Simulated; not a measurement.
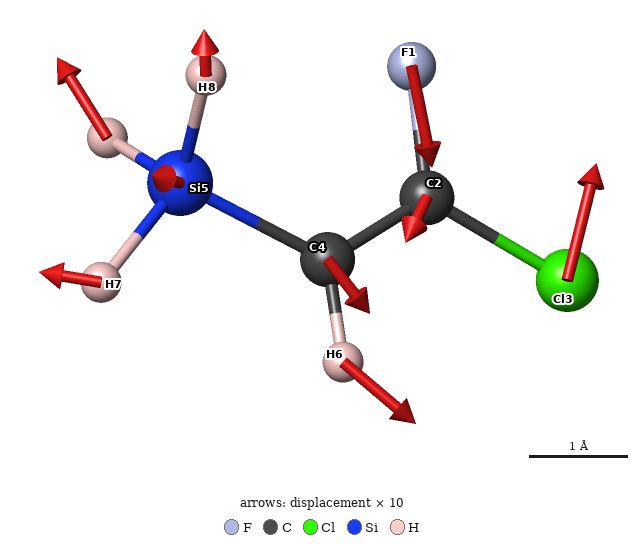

This is a relaxation of C2H4ClFSi (coarse preliminary run). The starting structure is drawn; red arrows show the displacements, magnified 10 times. The two geometries are superimposed by the best rigid fit.

A ball-and-stick model, seen at a tilt.

The start comes from a force field.

Method: RKS PBE-D4/def2-SVP.

Input file:
```yaml
crystal:
  periodic: [false, false, false]
  atoms:
    - {symbol: F, position_ang: [-1.512600, -1.441600, 0.189100]}
    - {symbol: C, position_ang: [-1.431400, -0.085800, 0.459900]}
    - {symbol: Cl, position_ang: [-2.806100, 0.762100, 1.116200]}
    - {symbol: C, position_ang: [-0.200900, 0.559100, 0.222800]}
    - {symbol: Si, position_ang: [1.218500, -0.227700, -0.491500]}
    - {symbol: H, position_ang: [-0.170900, 1.617800, 0.453300]}
    - {symbol: H, position_ang: [2.312600, 0.804200, -0.578000]}
    - {symbol: H, position_ang: [1.737200, -1.296700, 0.398200]}
    - {symbol: H, position_ang: [0.942100, -0.737600, -1.787100]}
basis:
  gaussian: {orbitals: def2-SVP}
hamiltonian: {xc: pbe, dispersion: d4}
relax: {f_tol: 0.03, max_steps: 200}
```

Launched with:
```bash
dft run in.yaml --threads 4 --pin off --events-out ev --progress --plain --max-ram 10444MiB
```

### Describe the change and its energy.

After 4 accepted moves (5 points after the start) the energy has fallen by 44.5 kJ/mol. Largest force component: 4.4 eV/Å at the start, 0.014 eV/Å at the end. The line search rejected the trial step at point 2 of the run, counted from 0. The atom that moves furthest after the best rigid fit is Cl3 (0.13 Å). By element the largest moves are Cl 0.13 Å, F 0.11 Å, H 0.10 Å, C 0.07 Å, Si 0.05 Å. Near-neighbour distances that change, for instance: C4–Si5 1.773 → 1.880 Å, Si5–H9 1.419 → 1.504 Å, C2–C4 1.409 → 1.344 Å, F1–C2 1.385 → 1.338 Å. Bond angles that change, for instance: F1–C2–Cl3 120.2° → 111.5°, F1–C2–C4 117.8° → 122.3°, Cl3–C2–C4 122.0° → 126.2°. Cost: 6.5 s on 4 threads of Arm Neoverse V2, on a shared host.
